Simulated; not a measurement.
Geometry relaxation of C₃H₇AlFNO (part 2 of 2)

C₃H₇AlFNO; RKS PBE/STO-3G. It belongs to a series of runs on one base structure; here: end point A relaxed.

Geometry of the input (Å):
```
C  -0.4728  -1.2224  1.2562
C  0.3569  -1.0079  0.0109
F  1.6592  -1.1351  0.3574
N  0.1984  0.3155  -0.6120
Al 1.0429  1.8709  0.0146
C  -0.8882  0.5059  -1.6099
O  -1.5620  -0.4761  -2.0026
H  -0.3104  -2.1622  1.6847
H  -1.5881  -1.0748  1.0048
H  -0.2788  -0.4003  2.0253
H  0.1214  -1.8168  -0.6905
H  2.1335  1.7590  1.2243
H  0.6645  3.3326  -0.6188
H  -1.0894  1.4822  -2.0157
```

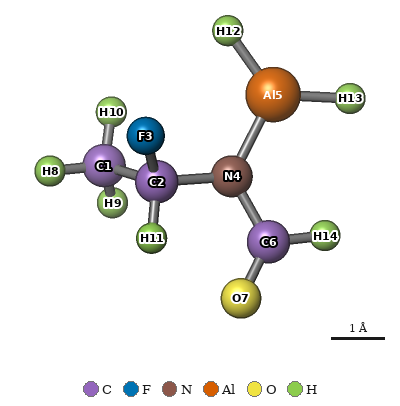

Figure 1. The geometry at step 10 of the log (ball-and-stick view, seen at a tilt; atoms are numbered from 1 in the order of the input).

Trajectory as extended XYZ, continued:
```
14
Properties=species:S:1:pos:R:3:forces:R:3 step=4 energy=-15856.31274 accepted=F
C    -0.5026   -1.2044    1.3353    0.2833  -0.2292  -0.1872
C     0.3574   -0.9474    0.0253    0.1862   0.0079   0.1086
F     1.7401   -1.0973    0.2900   -0.2943  -0.0062  -0.0740
N     0.1203    0.4521   -0.5444    0.0501  -0.4688  -0.0582
Al    1.0186    1.8871    0.0135    0.2128   0.3197   0.1702
C    -0.8123    0.4586   -1.6474   -0.9364   0.5237   0.1779
O    -1.5246   -0.5236   -2.0215    0.5189   0.1825  -0.0919
H    -0.3208   -2.2338    1.7149   -0.0279   0.2048  -0.0938
H    -1.5696   -1.1022    1.0800   -0.1607   0.0108   0.0011
H    -0.2451   -0.4822    2.1290    0.0387   0.0839   0.0490
H     0.0021   -1.6601   -0.7854    0.0006   0.0487   0.1284
H     2.0061    1.7015    1.1495   -0.1513   0.0369  -0.1431
H     0.6588    3.1815   -0.6895    0.0767  -0.1681   0.0669
H    -0.9414    1.5407   -2.0207    0.2030  -0.5465  -0.0539
14
Properties=species:S:1:pos:R:3:forces:R:3 step=5 energy=-15856.35114
C    -0.4954   -1.1954    1.3256    0.0657  -0.0706   0.0398
C     0.3594   -0.9544    0.0181    0.0748  -0.1026   0.0286
F     1.7361   -1.1318    0.2792   -0.1405   0.0650  -0.0623
N     0.1320    0.4422   -0.5482   -0.0566   0.0938   0.0652
Al    1.0175    1.8936    0.0290   -0.0824  -0.1051  -0.0274
C    -0.8542    0.4706   -1.6093    0.0926  -0.0231  -0.2923
O    -1.4982   -0.5312   -2.0408    0.0798   0.1005   0.1181
H    -0.3253   -2.2220    1.7060   -0.0052   0.0536  -0.0244
H    -1.5682   -1.0801    1.0856   -0.0143   0.0068  -0.0100
H    -0.2216   -0.4735    2.1180    0.0129   0.0113  -0.0166
H    -0.0073   -1.6692   -0.7843   -0.0288   0.0732   0.0437
H     1.9921    1.7248    1.1637    0.0155  -0.0230   0.0234
H     0.6569    3.1728   -0.6787    0.0146   0.0283  -0.0288
H    -0.9367    1.5240   -2.0351   -0.0281  -0.1080   0.1430
14
Properties=species:S:1:pos:R:3:forces:R:3 step=6 energy=-15856.36826
C    -0.4697   -1.1875    1.3538   -0.0039  -0.0287  -0.0766
C     0.3323   -0.9558    0.0121    0.0158   0.0809   0.0039
F     1.7141   -1.1398    0.2237   -0.0078   0.0027  -0.0398
N     0.0978    0.4466   -0.5436   -0.0929  -0.0271  -0.0350
Al    0.9875    1.8864    0.0469   -0.0114  -0.0527   0.0197
C    -0.8330    0.4672   -1.6562    0.0327   0.0069  -0.0181
O    -1.4429   -0.5415   -2.1178    0.0845   0.0547   0.0357
H    -0.2998   -2.2181    1.7192    0.0050   0.0205   0.0281
H    -1.5511   -1.0532    1.1624    0.0235   0.0032   0.0041
H    -0.1466   -0.4698    2.1309    0.0083  -0.0104   0.0138
H    -0.0669   -1.6566   -0.7855   -0.0614   0.0288   0.0358
H     1.9149    1.6949    1.2197   -0.0098   0.0066  -0.0069
H     0.6883    3.1697   -0.6846    0.0068   0.0007  -0.0060
H    -0.9378    1.5280   -2.0525    0.0108  -0.0862   0.0413
14
Properties=species:S:1:pos:R:3:forces:R:3 step=7 energy=-15856.37934
C    -0.4341   -1.1785    1.3931   -0.0267   0.1073  -0.1187
C     0.2912   -0.9529    0.0038   -0.0357   0.1050   0.0256
F     1.6824   -1.1629    0.1307   -0.0957  -0.0158  -0.0266
N     0.0469    0.4559   -0.5336   -0.1496  -0.2571  -0.1753
Al    0.9430    1.8790    0.0750    0.1015   0.1316   0.0622
C    -0.8012    0.4613   -1.7160   -0.0329  -0.0175   0.1807
O    -1.3499   -0.5611   -2.2268    0.1740   0.1879   0.0854
H    -0.2664   -2.2162    1.7381    0.0018   0.0071   0.0305
H    -1.5254   -1.0137    1.2729    0.1736  -0.0204   0.0181
H    -0.0400   -0.4752    2.1548   -0.0475  -0.0820  -0.0557
H    -0.1708   -1.6305   -0.7829   -0.0018   0.0256   0.0647
H     1.8130    1.6715    1.2943   -0.0706   0.0270  -0.0849
H     0.7245    3.1653   -0.6905    0.0010  -0.0972   0.0655
H    -0.9261    1.5288   -2.0840    0.0085  -0.1014  -0.0717
14
Properties=species:S:1:pos:R:3:forces:R:3 step=8 energy=-15856.38403
C    -0.4273   -1.1753    1.3980   -0.0075   0.1005  -0.0876
C     0.2815   -0.9527    0.0010    0.0117   0.0325   0.0505
F     1.6727   -1.1757    0.1094   -0.0879  -0.0073  -0.0191
N     0.0414    0.4554   -0.5334   -0.0881  -0.1854  -0.1134
Al    0.9393    1.8771    0.0784    0.0445   0.1223   0.0653
C    -0.7924    0.4609   -1.7232   -0.0250   0.0065   0.1452
O    -1.3290   -0.5636   -2.2399    0.1032   0.1147   0.0359
H    -0.2614   -2.2132    1.7430    0.0010   0.0028   0.0108
H    -1.5174   -1.0043    1.2894    0.1146  -0.0196   0.0186
H    -0.0227   -0.4757    2.1568   -0.0334  -0.0556  -0.0485
H    -0.1951   -1.6270   -0.7793   -0.0070   0.0293   0.0357
H     1.7997    1.6730    1.3034   -0.0444   0.0122  -0.0701
H     0.7142    3.1652   -0.6801    0.0108  -0.0823   0.0442
H    -0.9164    1.5262   -2.0947    0.0075  -0.0707  -0.0676
14
Properties=species:S:1:pos:R:3:forces:R:3 step=9 energy=-15856.38823
C    -0.4038   -1.1618    1.4144    0.0499   0.0105  -0.0157
C     0.2501   -0.9530   -0.0073    0.1150  -0.1337   0.1021
F     1.6414   -1.2119    0.0418   -0.1448   0.0110  -0.0029
N     0.0160    0.4528   -0.5286    0.0310   0.0968   0.0351
Al    0.8922    1.8779    0.1172    0.0700  -0.0197  -0.1157
C    -0.7671    0.4601   -1.7466    0.0174  -0.0075  -0.0067
O    -1.2581   -0.5707   -2.2914   -0.0467  -0.0244  -0.0379
H    -0.2395   -2.2003    1.7586   -0.0059  -0.0068  -0.0134
H    -1.4913   -0.9763    1.3481   -0.0272  -0.0074   0.0096
H     0.0354   -0.4708    2.1590    0.0113   0.0117  -0.0237
H    -0.2718   -1.6141   -0.7698    0.0151   0.0329  -0.0026
H     1.7693    1.6631    1.3226   -0.0379   0.0007   0.0473
H     0.6962    3.1575   -0.6551   -0.0429   0.0117   0.0359
H    -0.8822    1.5180   -2.1343   -0.0042   0.0243  -0.0116
14
Properties=species:S:1:pos:R:3:forces:R:3 step=10 energy=-15856.39099
C    -0.3949   -1.1554    1.4192    0.0410   0.0037  -0.0071
C     0.2431   -0.9572   -0.0101    0.0967  -0.1336   0.0480
F     1.6311   -1.2338    0.0230   -0.1162   0.0154   0.0048
N     0.0189    0.4495   -0.5338    0.0603   0.1162   0.0001
Al    0.9004    1.8724    0.1110   -0.0649   0.0009  -0.0054
C    -0.7563    0.4593   -1.7571   -0.1005  -0.2279  -0.1055
O    -1.2549   -0.5723   -2.3023    0.0713   0.1928   0.0879
H    -0.2340   -2.1944    1.7635   -0.0024  -0.0054  -0.0060
H    -1.4818   -0.9626    1.3680   -0.0249   0.0010   0.0033
H     0.0605   -0.4654    2.1549    0.0066   0.0073  -0.0168
H    -0.2941   -1.6111   -0.7682    0.0088   0.0157   0.0042
H     1.7392    1.6630    1.3446    0.0100  -0.0091   0.0055
H     0.6746    3.1623   -0.6352    0.0088   0.0014  -0.0060
H    -0.8648    1.5162   -2.1488    0.0055   0.0213  -0.0069
14
Properties=species:S:1:pos:R:3:forces:R:3 step=11 energy=-15856.38963 accepted=F
C    -0.3848   -1.1548    1.4190    0.0162  -0.0006   0.0109
C     0.2460   -0.9646   -0.0141   -0.0584  -0.0028   0.0075
F     1.6279   -1.2546    0.0093   -0.0177  -0.0153   0.0100
N     0.0341    0.4453   -0.5446    0.0661   0.0291  -0.0338
Al    0.8795    1.8799    0.1196    0.0090  -0.0397  -0.0087
C    -0.7469    0.4572   -1.7655    0.0019   0.1453   0.1445
O    -1.3128   -0.5522   -2.2711   -0.0231  -0.1952  -0.1124
H    -0.2169   -2.1913    1.7675   -0.0005  -0.0049   0.0038
H    -1.4740   -0.9684    1.3771    0.0069   0.0060  -0.0198
H     0.0728   -0.4586    2.1470    0.0118   0.0064  -0.0037
H    -0.3068   -1.6121   -0.7660    0.0096  -0.0095   0.0091
H     1.7007    1.6669    1.3641    0.0056   0.0068   0.0204
H     0.6672    3.1715   -0.6269   -0.0137   0.0017  -0.0111
H    -0.7989    1.5063   -2.1864   -0.0136   0.0726  -0.0167
14
Properties=species:S:1:pos:R:3:forces:R:3 step=12 energy=-15856.39297
C    -0.3863   -1.1485    1.4174   -0.0001   0.0195  -0.0065
C     0.2468   -0.9662   -0.0155    0.0657  -0.0461  -0.0040
F     1.6279   -1.2651    0.0158   -0.0460   0.0049  -0.0087
N     0.0418    0.4431   -0.5497   -0.0100   0.0330   0.0467
Al    0.8868    1.8746    0.1200   -0.0117   0.0018  -0.0050
C    -0.7538    0.4573   -1.7605    0.0035  -0.0784  -0.0378
O    -1.2694   -0.5675   -2.2974    0.0127   0.0558   0.0308
H    -0.2335   -2.1869    1.7672   -0.0006  -0.0001  -0.0038
H    -1.4721   -0.9457    1.3716   -0.0112  -0.0004   0.0039
H     0.0804   -0.4573    2.1448    0.0048  -0.0006  -0.0091
H    -0.3033   -1.6131   -0.7697   -0.0031  -0.0069   0.0047
H     1.7080    1.6665    1.3664   -0.0004  -0.0031  -0.0043
H     0.6685    3.1641   -0.6289   -0.0036   0.0040  -0.0009
H    -0.8548    1.5152   -2.1528    0.0002   0.0167  -0.0061
14
Properties=species:S:1:pos:R:3:forces:R:3 step=13 energy=-15856.39319
C    -0.3756   -1.1406    1.4203    0.0022  -0.0009   0.0129
C     0.2407   -0.9732   -0.0212    0.0338  -0.0183   0.0036
F     1.6172   -1.2921   -0.0082   -0.0421   0.0031  -0.0056
N     0.0451    0.4388   -0.5537    0.0338   0.0138   0.0178
Al    0.8710    1.8746    0.1311   -0.0049  -0.0187  -0.0148
C    -0.7365    0.4545   -1.7732   -0.0820   0.0244   0.0484
O    -1.2642   -0.5657   -2.3044    0.0161  -0.0279  -0.0396
H    -0.2286   -2.1787    1.7734   -0.0034   0.0009   0.0013
H    -1.4602   -0.9269    1.3898    0.0031   0.0012  -0.0028
H     0.1094   -0.4508    2.1374   -0.0018  -0.0056  -0.0108
H    -0.3290   -1.6139   -0.7671    0.0153   0.0095   0.0089
H     1.6805    1.6663    1.3848    0.0025  -0.0004   0.0039
H     0.6531    3.1651   -0.6155   -0.0063   0.0098  -0.0045
H    -0.8358    1.5131   -2.1649    0.0340   0.0092  -0.0188
14
Properties=species:S:1:pos:R:3:forces:R:3 step=14 energy=-15856.39326
C    -0.3747   -1.1401    1.4214    0.0015  -0.0050   0.0131
C     0.2401   -0.9740   -0.0210    0.0277  -0.0233  -0.0059
F     1.6169   -1.2918   -0.0096   -0.0401  -0.0002  -0.0016
N     0.0437    0.4373   -0.5539    0.0364   0.0328   0.0225
Al    0.8696    1.8733    0.1313   -0.0078  -0.0219  -0.0171
C    -0.7362    0.4557   -1.7745   -0.0782   0.0189   0.0410
O    -1.2636   -0.5625   -2.3094    0.0139  -0.0353  -0.0345
H    -0.2280   -2.1781    1.7752   -0.0029   0.0016   0.0006
H    -1.4592   -0.9259    1.3918    0.0032   0.0010  -0.0032
H     0.1114   -0.4502    2.1375   -0.0005  -0.0041  -0.0105
H    -0.3294   -1.6171   -0.7649    0.0156   0.0151   0.0096
H     1.6787    1.6652    1.3853    0.0024   0.0002   0.0034
H     0.6514    3.1635   -0.6160   -0.0050   0.0090  -0.0026
H    -0.8335    1.5151   -2.1644    0.0336   0.0112  -0.0149
14
Properties=species:S:1:pos:R:3:forces:R:3 step=15 energy=-15856.39375
C    -0.3744   -1.1421    1.4233   -0.0032   0.0023  -0.0077
C     0.2384   -0.9749   -0.0200    0.0039  -0.0182   0.0011
F     1.6134   -1.2970   -0.0107   -0.0103   0.0058  -0.0051
N     0.0428    0.4379   -0.5510   -0.0052  -0.0017  -0.0111
Al    0.8675    1.8753    0.1300   -0.0002   0.0040   0.0017
C    -0.7373    0.4561   -1.7730    0.0141   0.0062   0.0133
O    -1.2574   -0.5634   -2.3131    0.0003   0.0056  -0.0001
H    -0.2324   -2.1812    1.7753    0.0009  -0.0012  -0.0019
H    -1.4577   -0.9220    1.3960    0.0000   0.0019   0.0011
H     0.1173   -0.4553    2.1380    0.0003   0.0023   0.0072
H    -0.3329   -1.6144   -0.7652    0.0051   0.0042   0.0061
H     1.6829    1.6695    1.3805    0.0011  -0.0005  -0.0008
H     0.6410    3.1664   -0.6144   -0.0016  -0.0032  -0.0007
H    -0.8240    1.5155   -2.1670   -0.0051  -0.0074  -0.0030
```

Summary:

| quantity | value |
| --- | --- |
| outcome | converged |
| total energy | −15856.3938 eV |
| mean-field energy | −15856.3938 eV |
| largest force (length of the vector) at the end | 0.020 eV/Å |
| hardware | 1 thread of Arm Neoverse V1, 24 GiB of memory available, shared host |
| wall time | 72 s |
| peak memory | 0.18 GiB |
